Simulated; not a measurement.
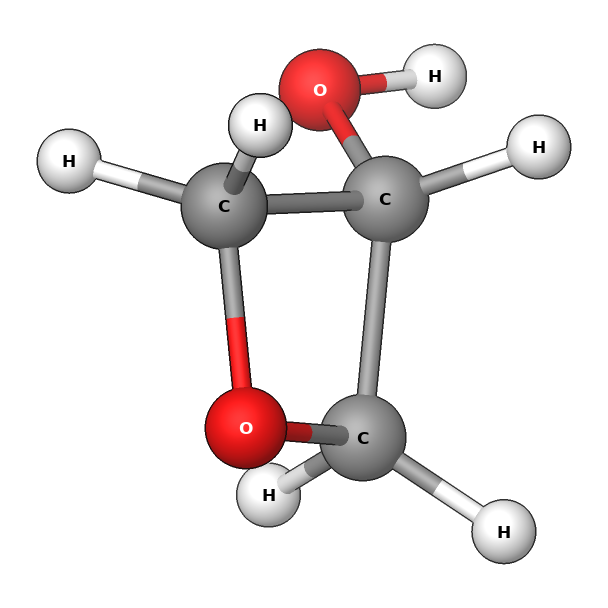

The picture shows a molecular structure as a ball-and-stick model.

The computed structure is the end point of a PBE0-D4/def2-TZVP optimisation. No frequency run is at hand to confirm it as a minimum.

Describe the molecule.

The molecule is C3H6O2. SMILES: `OC1COC1`. Independent rings (smallest set): 1 of 4 members. Among its groups: alcohol, ether. Coordination, clear cases only: 2 O bent.

The PBE0-D4/def2-TZVP relaxation behind this (11 atoms in its input) took 14 s (wall time) on 4 threads of Intel Xeon Platinum 8581C. The host was shared with other jobs. The program was a development build.
